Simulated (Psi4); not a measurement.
# B3LYP/6-31G(d) (spherical functions) run of C5H10 (2-methyl-1-butene)

What is the vertical singlet–triplet gap of C5H10 (2-methyl-1-butene) at B3LYP/6-31G* (spherical functions)? 

Program for the calculation: Psi4 1.11.

1 further run of the same task is left out (set aside as unsound or not needed).

## (1) The molecule

C5H10: 15 atoms, total charge 0, spin state singlet. As SMILES, `C=C(C)CC`. The coordinates come from a PBE0-D4/def2-TZVP relaxation. This is one conformer, not always the lowest.

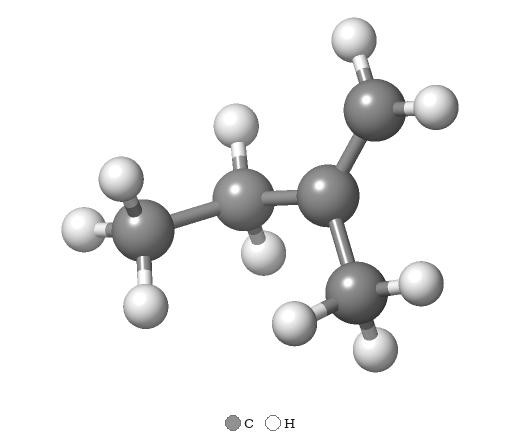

The structure, seen from a chosen angle (carbon grey, hydrogen white).

## (2) The energy at B3LYP/6-31G(d) (spherical functions)

Contents of job.json:

```json
{
  "schema_name": "qcschema_input",
  "schema_version": 1,
  "molecule": {
    "schema_name": "qcschema_molecule",
    "schema_version": 2,
    "symbols": ["C", "C", "C", "C", "C", "H", "H", "H", "H", "H", "H", "H", "H", "H", "H"],
    "geometry": [-1.49458439, 0.74194427, 3.24534006, -1.01708839, 0.0469408, 0.87889272, -2.71803088, 0.7734838, -1.26039063, 1.25874657, -1.51595719, 0.22234518, 3.13269348, -0.16773209, -1.50342831, -0.25566105, 0.20186054, 4.78669517, -3.13915635, 1.86901473, 3.72177781, -4.37104991, 1.80746635, -0.59312834, -1.73301114, 1.96157351, -2.63639471, -3.36641481, -0.90463079, -2.28414976, 2.21107405, -2.08495373, 1.9651262, 0.62772922, -3.25987205, -0.70639852, 3.79313387, 1.58791797, -0.63989906, 4.77858825, -1.35892095, -1.86703051, 2.29303147, 0.30184595, -3.32933838],
    "molecular_charge": 0,
    "molecular_multiplicity": 1,
    "fix_symmetry": "c1"
  },
  "driver": "energy",
  "model": {
    "method": "b3lyp",
    "basis": "6-31G*"
  },
  "keywords": {
    "puream": true,
    "e_convergence": 1e-09,
    "d_convergence": 1e-08,
    "scf_type": "pk",
    "dft_radial_points": 99,
    "dft_spherical_points": 590,
    "scf_properties": ["DIPOLE", "QUADRUPOLE", "LOWDIN_CHARGES"]
  }
}
```

Command:

```bash
$ psi4 --qcschema job.json -n 1 --memory 1600MB
```

stdout, cut to the lines that bear on the results:

```text
[...]
  Running in c1 symmetry.
[...]
  Nuclear repulsion =  176.564901801423645
[...]
  Multiplicity = 1
[...]
  Nalpha       = 20
  Nbeta        = 20
[...]
    Number of basis functions: 90
[...]
   @RKS iter   1:  -196.09056007158338   -3.17760e-01   9.88405e-03 ADIIS/DIIS
[...]
   @RKS iter  11:  -196.53528355003778   -2.21405e-11   7.49089e-09 DIIS
[...]
    Orbital Energies [Eh]
    ---------------------
    Doubly Occupied:
       1A    -10.180313     2A    -10.173073     3A    -10.167219
       4A    -10.165196     5A    -10.156584     6A     -0.811685
       7A     -0.733892     8A     -0.681145     9A     -0.621800
      10A     -0.517759    11A     -0.456983    12A     -0.454945
      13A     -0.423614    14A     -0.405279    15A     -0.386277
      16A     -0.365193    17A     -0.360801    18A     -0.334624
      19A     -0.322628    20A     -0.239484
[...]
  @RKS Final Energy:  -196.53528355003778
   => Energetics <=
    Nuclear Repulsion Energy =            176.5649018014236447
    One-Electron Energy =                -612.2915192756772740
    Two-Electron Energy =                 264.2124672042796760
    DFT Exchange-Correlation Energy =     -25.0211332800637862
    Empirical Dispersion Energy =           0.0000000000000000
    VV10 Nonlocal Energy =                  0.0000000000000000
    Total Energy =                       -196.5352835500377751
[...]
 Multipole Moments:
 ------------------------------------------------------------------------------------
     Multipole            Electronic (a.u.)      Nuclear  (a.u.)        Total (a.u.)
 ------------------------------------------------------------------------------------
 L = 1.  Multiply by 2.5417464519 to convert [e a0] to [Debye]
 Dipole X            :         -1.0180947            1.0681399            0.0500452
 Dipole Y            :         -0.2051494            0.1545820           -0.0505674
 Dipole Z            :          1.8278668           -2.0167896           -0.1889228
 Magnitude           :                                                    0.2018747
 L = 2.  Multiply by 1.3450342976 to convert [e a0^2] to [Debye ang]
 Quadrupole XX       :       -247.4142834          223.0397463          -24.3745372
 Quadrupole XY       :         54.0924989          -54.8233844           -0.7308855
[...]
```

The result, in JSON:

```text
{
 "driver": "energy",
 "model": {
  "method": "b3lyp",
  "basis": "6-31G*"
 },
 "success": true,
 "return_result": -196.53528355003778,
 "properties": {
  "calcinfo_nbasis": 90,
  "calcinfo_nmo": 90,
  "calcinfo_nalpha": 20,
  "calcinfo_nbeta": 20,
  "calcinfo_natom": 15,
  "nuclear_repulsion_energy": 176.56490180142364,
  "return_energy": -196.53528355003778,
  "scf_one_electron_energy": -612.2915192756773,
  "scf_two_electron_energy": 264.2124672042797,
  "scf_xc_energy": -25.021133280063786,
  "scf_dipole_moment": [0.05004524160735846, -0.05056739053388931, -0.18892275884896859],
  "scf_total_energy": -196.53528355003778,
  "scf_iterations": 11
 }
}
```

It took 35 s on 1 thread of AMD EPYC 7R32 (Zen 2), shared host; peak memory 1 GiB.

## (3) The triplet: energy and gradient at UB3LYP/6-31G(d) (spherical functions)

Contents of job.inp:

```
memory 1.6 GB

molecule {
  0 3
  C     -0.790900     0.392620     1.717360
  C     -0.538220     0.024840     0.465090
  C     -1.438320     0.409310    -0.666970
  C      0.666100    -0.802210     0.117660
  C      1.657750    -0.088760    -0.795580
  H     -0.135290     0.106820     2.533010
  H     -1.661170     0.989040     1.969480
  H     -2.313060     0.956470    -0.313870
  H     -0.917070     1.038020    -1.395120
  H     -1.781430    -0.478710    -1.208720
  H      1.170050    -1.103310     1.039900
  H      0.332180    -1.725050    -0.373810
  H      2.007240     0.840290    -0.338620
  H      2.528720    -0.719110    -0.987990
  H      1.213420     0.159730    -1.761810
  symmetry c1
  no_reorient
  no_com
}

set {
  basis 6-31G*
  reference uks
  puream true
  e_convergence 1e-09
  d_convergence 1e-08
  scf_type pk
  dft_radial_points 99
  dft_spherical_points 590
  maxiter 100
}

e_tot, wfn = gradient('b3lyp', return_wfn=True)
```

Command:

```bash
$ psi4 job.inp job.out -n 1
```

job.out, cut to the lines that bear on the results:

```text
[...]
  Running in c1 symmetry.
[...]
  Nuclear repulsion =  176.564901682197842
[...]
  Multiplicity = 3
[...]
  Nalpha       = 21
  Nbeta        = 19
[...]
    Number of basis functions: 90
[...]
   @UKS iter   1:  -195.92342507890558   -1.50625e-01   9.82815e-03 DIIS/ADIIS
[...]
   @UKS iter  14:  -196.37038746321610   -7.67386e-13   5.21396e-09 DIIS
[...]
   @S^2 Observed:                2.006644088E+00
[...]
  @UKS Final Energy:  -196.37038746321610
   => Energetics <=
    Nuclear Repulsion Energy =            176.5649016821978421
    One-Electron Energy =                -612.0935646458935935
    Two-Electron Energy =                 264.2232224261060196
    DFT Exchange-Correlation Energy =     -25.0649469256263941
    Empirical Dispersion Energy =           0.0000000000000000
    VV10 Nonlocal Energy =                  0.0000000000000000
    Total Energy =                       -196.3703874632161330
[...]
  -Total Gradient:
     Atom            X                  Y                   Z
    ------   -----------------  -----------------  -----------------
       1        0.037993775301    -0.055661095546    -0.187786030653
       2       -0.038933994218     0.055726077967     0.192022660418
       3       -0.004866098284     0.002683562433    -0.011770840229
       4        0.012268547322    -0.003495110660    -0.007168324920
       5       -0.007234095830    -0.001764482689     0.003768914520
       6        0.001655417308    -0.001444908880    -0.002629482935
       7       -0.000367599907    -0.000266321725    -0.003307010805
       8        0.003362266674    -0.001729918345     0.000501586081
       9        0.000003626803    -0.004179553969     0.006653151318
      10        0.003228811774     0.003287759691     0.005729022136
      11       -0.002723123976     0.001975819203    -0.001855763364
      12       -0.001351418864     0.005828184157     0.003499190883
[...]
```

Wall time 78 s (1 thread of AMD EPYC 7R32 (Zen 2), shared host); peak memory 1 GiB.

## (4) Summary of results

Level: B3LYP/6-31G* (spherical functions).

| quantity | value |
| --- | --- |
| singlet: total energy | -196.53528 Eh |
| singlet: dipole moment | 0.51 D |
| singlet: HOMO energy | -6.52 eV |
| singlet: LUMO energy | 0.87 eV |
| singlet: HOMO–LUMO gap | 7.39 eV |
| triplet: total energy | -196.37039 Eh |
| triplet: dipole moment | 0.20 D |
| triplet: HOMO energy (highest over α and β) | -2.09 eV |
| triplet: ⟨S²⟩ | 2.007 |
| triplet: largest force on an atom | 10.475 eV/Å |
| vertical energy of the triplet above the singlet | 4.487 eV |

In words: At this shape the triplet lies 4.49 eV (433 kJ/mol) above the singlet.
